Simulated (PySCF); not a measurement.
# r2SCAN/def2-SVPD run of C2H4O (acetaldehyde)

What is the vertical ionisation energy of C2H4O (acetaldehyde) at r2SCAN/def2-SVPD? 

The calculation is run with PySCF 2.14.0.

3 further runs of the same task are left out: 3 set aside as unsound or not needed.

**1. The molecule**

C2H4O: 7 atoms, total charge 0, spin state singlet. As SMILES, `CC=O`. The coordinates come from a GFN2-xTB relaxation.

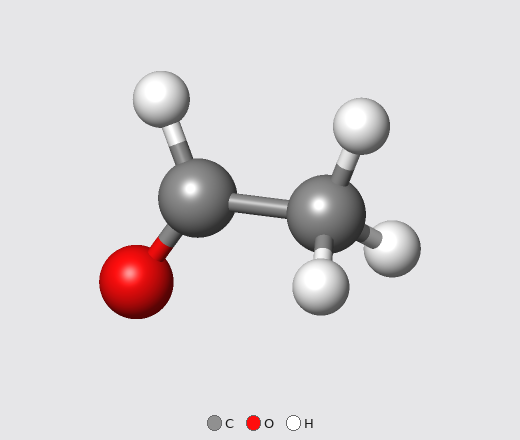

Viewed from a chosen angle; carbon grey, oxygen red, hydrogen white.

**2. A single-point energy at r2SCAN/def2-SVPD**

Contents of job.py:

```python
from pyscf import gto, dft

mol = gto.M(
    atom='''
C     -0.960019     0.620019    -0.431406
C      1.272088    -0.793118     0.590539
O      2.283186    -2.535635    -0.441988
H     -2.545442    -0.680094    -0.615276
H     -0.522868     1.304648    -2.322001
H     -1.491107     2.188737     0.776432
H      1.964162    -0.104559     2.443699
''',
    verbose=3,
    spin=0,
    max_memory=1860,
    unit='bohr',
    basis='def2-svpd',
)

calc0 = dft.RKS(mol, xc='r2scan')
calc0.conv_tol = 1e-10
calc0.grids.level = 5
calc0.kernel()
if not calc0.converged:
    calc0 = calc0.newton().run(calc0.mo_coeff, calc0.mo_occ)

energy = calc0.e_tot
print(f'total energy: {energy:.8f} hartree')
```

Launch:

```bash
OMP_NUM_THREADS=1 python job.py
```

Log:

```text
converged SCF energy = -153.631807402894
total energy: -153.63180740 hartree
```

Run time: 32 s. Hardware: 1 thread of Intel Xeon Platinum 8488C (Sapphire Rapids), shared host; peak memory 0.51 GiB.

**3. The doublet cation, same level**

Contents of input.py:

```python
from pyscf import gto, dft

mol = gto.M(
    atom='''
C       -0.508020       0.328100      -0.228290
C        0.673160      -0.419700       0.312500
O        1.208210      -1.341800      -0.233890
H       -1.346990      -0.359890      -0.325590
H       -0.276690       0.690390      -1.228750
H       -0.789060       1.158230       0.410870
H        1.039390      -0.055330       1.293150
''',
    max_memory=1860,
    basis='def2-svpd',
    spin=1,
    verbose=3,
    charge=1,
)

mf = dft.UKS(mol, xc='r2scan')
mf.conv_tol = 1e-10
mf.grids.level = 5
mf.kernel()
if not mf.converged:
    mf = mf.newton().run(mf.mo_coeff, mf.mo_occ)

etot = mf.e_tot
print('E(%s) = %.9f' % ('R2SCAN', etot))
```

Launch:

```bash
OMP_NUM_THREADS=1 python input.py
```

Log:

```text
converged SCF energy = -153.262258327593  <S^2> = 0.75894928  2S+1 = 2.0089293
E(R2SCAN) = -153.262258328
```

Wall time 83 s (1 thread of Intel Xeon Platinum 8488C (Sapphire Rapids), shared host); peak memory 0.53 GiB.

**4. What came out**

At r2SCAN/def2-SVPD:

```
                                          quantity          value
                       singlet C2H4O: total energy  -153.63181 Eh
                      singlet C2H4O: dipole moment         2.77 D
                        singlet C2H4O: HOMO energy       -6.28 eV
                        singlet C2H4O: LUMO energy       -1.86 eV
                      singlet C2H4O: HOMO–LUMO gap        4.42 eV
                      doublet cation: total energy  -153.26226 Eh
doublet cation: HOMO energy (highest over α and β)      -16.44 eV
 doublet cation: LUMO energy (lowest over α and β)      -13.70 eV
                              doublet cation: ⟨S²⟩          0.759
vertical ionisation energy (to the doublet cation)      10.056 eV
```

Removing an electron at fixed nuclei costs 10.06 eV (232 kcal/mol). The negative HOMO energy of the first species, 6.28 eV, lies 3.77 eV below that difference. Mulliken charges (doublet cation) run from -0.03 on O3 to +0.25 on C2; in a basis this large or diffuse they mean little.
